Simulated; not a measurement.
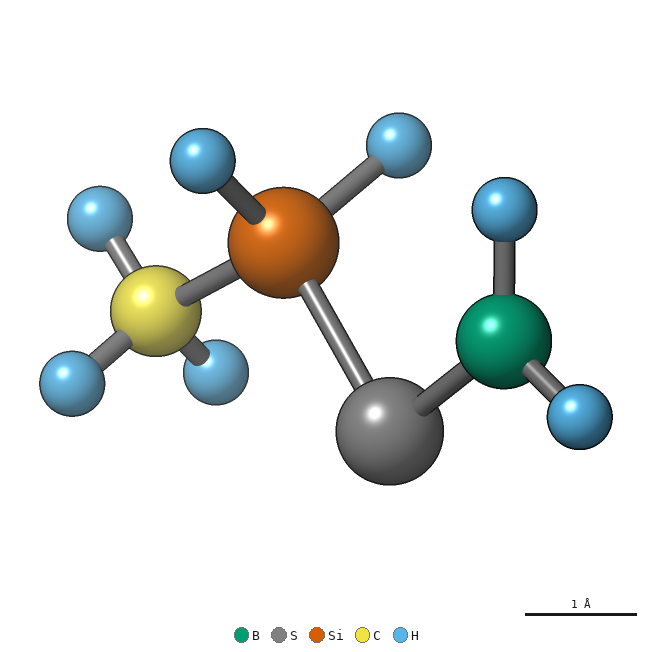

The picture shows a molecular structure as a ball-and-stick model. Every bond is drawn as one stick, whatever its order.

Identify the structure.

It has 11 atoms: 1 carbon, 7 hydrogen, 1 boron, 1 sulfur and 1 silicon (CH7BSSi). SMILES: `BS[SiH2]C`. It has no ring. Among its groups: Si–H bond, B–H bond. The point group is Cs. Coordination: 1 B trigonal planar; 1 S bent; 1 Si tetrahedral; 1 C tetrahedral.

More results for the same structure follow; atom numbers are the same in all pictures, views and colours differ. The geometry was computed by an optimisation with PBE0-D4/def2-TZVP.

**Geometry**

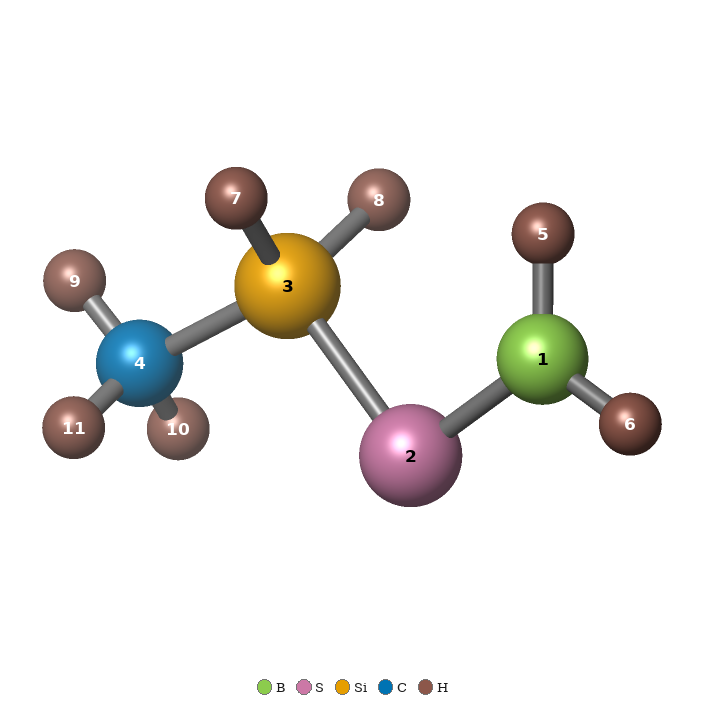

Numbered structure.

What are the angles S2–B1–H5, S2–B1–H6, B1–S2–Si3, S2–Si3–C4, S2–Si3–H7, C4–Si3–H7, Si3–C4–H9, Si3–C4–H10?

```csv
angle,degrees
S2–B1–H5,121.3
S2–B1–H6,117.1
B1–S2–Si3,100.0
S2–Si3–C4,108.1
S2–Si3–H7,108.5
C4–Si3–H7,111.3
Si3–C4–H9,110.3
Si3–C4–H10,110.8
```

**Vibrations**

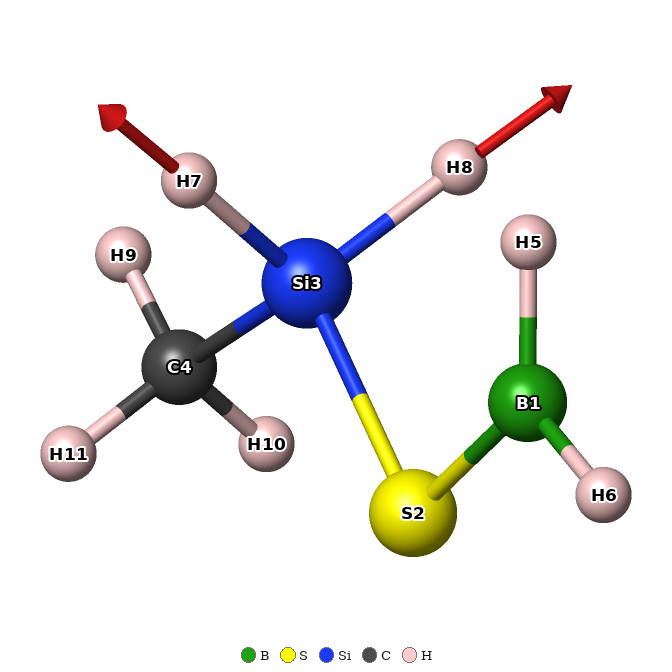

The arrows show one normal mode. Harmonic vibrations computed with RKS PBE0-D4/def2-TZVP at a stationary point of the same level.

What kind of motion is it?

Answer. Mostly in-phase stretching of 2 Si–H bonds.

At what wavenumber does it lie?

Answer. 2225 cm⁻¹; it is mode 21 of 27 counted from the lowest.

**Levels of theory compared**

Program: an electronic-structure code.

At this fixed geometry, give HOMO–LUMO gap (eV), dipole (D) at these levels: B3LYP-D4/def2-TZVPP; PBE-D4/def2-TZVPP; r2SCAN-D4/def2-TZVPP; ωB97M-V/def2-TZVPP.

| level | HOMO–LUMO gap (eV) | dipole (D) |
| --- | --- | --- |
| B3LYP-D4/def2-TZVPP | 6.24 | 1.70 |
| PBE-D4/def2-TZVPP | 4.61 | 1.81 |
| r2SCAN-D4/def2-TZVPP | 5.16 | 1.74 |
| ωB97M-V/def2-TZVPP | 10.74 | 1.69 |

**Charges**

The questions are on Mulliken charges. Method: RKS B3LYP-D4/def2-TZVPP.

Which atom carries the highest charge (most positive or least negative)?

Answer. Si3 (0.39 e).

And the lowest?

Answer. C4 (−0.39 e).

Give the Mulliken charges atom by atom.

```json
{"atom": "B1", "value (e)": "−0.06"}
{"atom": "S2", "value (e)": "−0.21"}
{"atom": "Si3", "value (e)": "0.39"}
{"atom": "C4", "value (e)": "−0.39"}
{"atom": "H5", "value (e)": "0.03"}
{"atom": "H6", "value (e)": "0.05"}
{"atom": "H7", "value (e)": "−0.06"}
{"atom": "H8", "value (e)": "−0.06"}
{"atom": "H9", "value (e)": "0.10"}
{"atom": "H10", "value (e)": "0.11"}
{"atom": "H11", "value (e)": "0.11"}
```

Mulliken values depend strongly on the basis set and can even reverse the polarity of a bond.

Wall-clock times with 11 atoms in the input: PBE-D4/def2-TZVPP single point, 2.8 s; r2SCAN-D4/def2-TZVPP single point, 4.3 s; B3LYP-D4/def2-TZVPP single point, 5.5 s; wB97M-V/def2-TZVPP single point, 11 s; PBE0-D4/def2-TZVP relaxation, 29 s; PBE0-D4/def2-TZVP vibrational analysis, 2.4 min. They ran on 2 threads of Intel Xeon Platinum 8581C. Launch command: `dft run in.yaml --threads 2 --pin off --events-out ev --progress --plain --max-ram 4352MiB`. The times give a sense of scale, and aren't a controlled comparison. The hosts were shared, so the times are rough. The program was a development build.
